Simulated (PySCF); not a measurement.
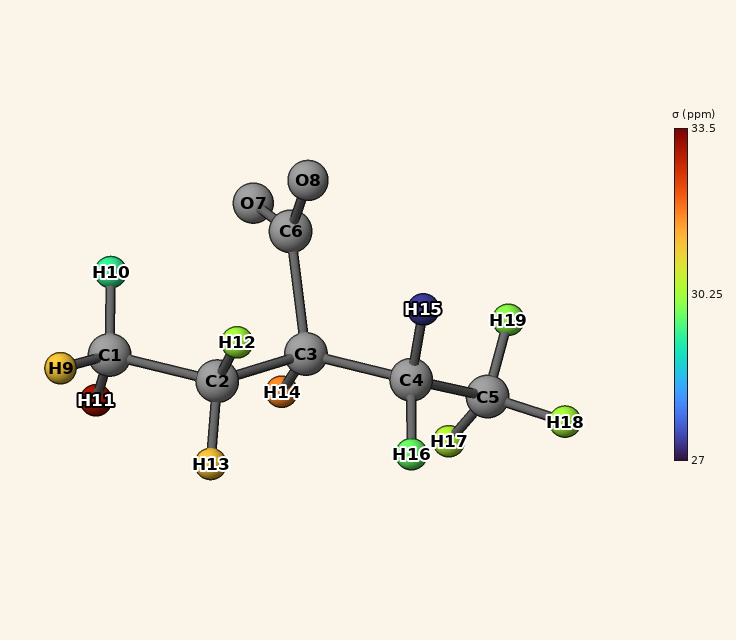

Atoms are coloured by their isotropic NMR shieldings (H only, the others grey). State: charge −1, singlet. Geometry: a frame of a GFN2-xTB molecular-dynamics simulation, not a minimum. Properties computed with GIAO PBE0/pcSseg-1 NMR shielding, non-relativistic, gas phase (PySCF 2.14.0).

List the isotropic NMR shieldings of the H atoms.

```json
{"atom": "H9", "σ (ppm)": "31.21"}
{"atom": "H10", "σ (ppm)": "29.47"}
{"atom": "H11", "σ (ppm)": "33.07"}
{"atom": "H12", "σ (ppm)": "30.26"}
{"atom": "H13", "σ (ppm)": "31.22"}
{"atom": "H14", "σ (ppm)": "31.79"}
{"atom": "H15", "σ (ppm)": "27.39"}
{"atom": "H16", "σ (ppm)": "29.84"}
{"atom": "H17", "σ (ppm)": "30.43"}
{"atom": "H18", "σ (ppm)": "30.28"}
{"atom": "H19", "σ (ppm)": "30.06"}
```

Timing: the PBE0/pcSseg-1 NMR shielding run behind this (19 atoms in its input) needed 92 s on one thread (processor not recorded).
